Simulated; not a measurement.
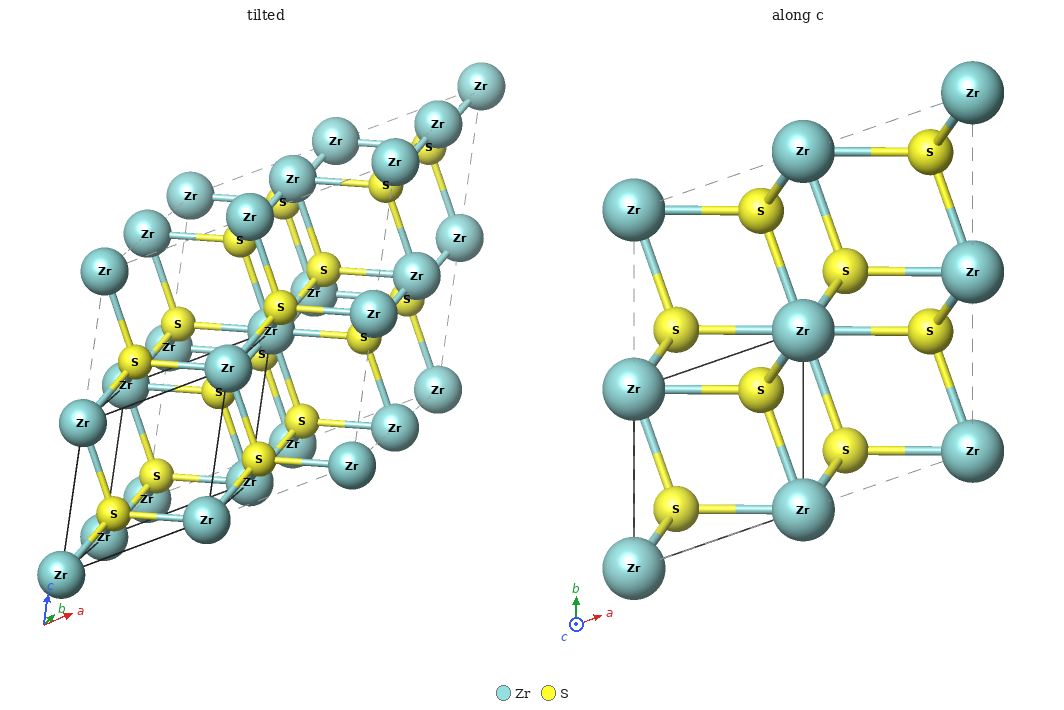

A ball-and-stick picture of a crystal structure, seen slightly off an axis and along the c axis. The solid frame is a single simulation cell within a 2×2×2 block.

The calculation's input:
```yaml
crystal:
  lattice:
    - [0.0, 3.1440062154, 3.1220767319]
    - [3.1440062154, 0.0, 3.1220767319]
    - [3.1440062154, 3.1440062154, 0.0]
  atoms:
    - { symbol: Zr, position: [0.0, 0.0, 0.0] }
    - { symbol: S, position: [0.25, 0.25, 0.25] }
    - { symbol: S, position: [0.75, 0.75, 0.75] }
kpoints:
  mp_grid: { grid: [8, 8, 8] }
  band_path:
    path:
      - [0.0, 0.0, 0.0]
      - [0.5, 0.0, 0.5]
      - [0.625, 0.25, 0.625]
      - [0.375, 0.375, 0.75]
      - [0.5, 0.5, 0.5]
      - [0.5, 0.25, 0.75]
      - [0.525, 0.05, 0.525]
      - [0.455404, 0.481771, -0.0625]
    npoints: 1
hamiltonian:
  xc: r2scan
scf:
  occupations: { method: fermi_dirac, width: 0.02 }
  n_extra_bands: 4
output:
  forces: true
  stress: true
  eigenvalues: true
```
Run as:
```sh
dft run input.yaml --threads 4 --pin off --max-ram 4608MiB --backend cpu --events-out ev --progress --plain --runs-dir out
```

Method used: DFT, r2SCAN, plane waves, PAW. It ran with an energy cutoff of 500 eV, an 8×8×8 sampling of the Brillouin zone, Fermi-Dirac smearing of 0.02 eV, no spin polarisation.

**Predict the gap.**

A semiconductor at this level, with a gap of 0.08 eV, indirect; the smallest direct gap is 0.19 eV.

**State the hydrostatic pressure.**

The computed pressure is -0.9 GPa (stretched: it would shrink).

It derives from a structure type filled with these elements by a generator (whether the compound takes this form wasn't checked). The cell was then strained or its atoms displaced on purpose. A calculation with the program used it as input.

Cost: the r2SCAN single point behind this (3 atoms in its input) needed 8.6 s (wall time) on 4 threads of Intel Xeon at 2.5 GHz (Skylake/Cascade Lake), with a peak memory of 0.62 GiB. The host was shared with other jobs. The program was a development build.
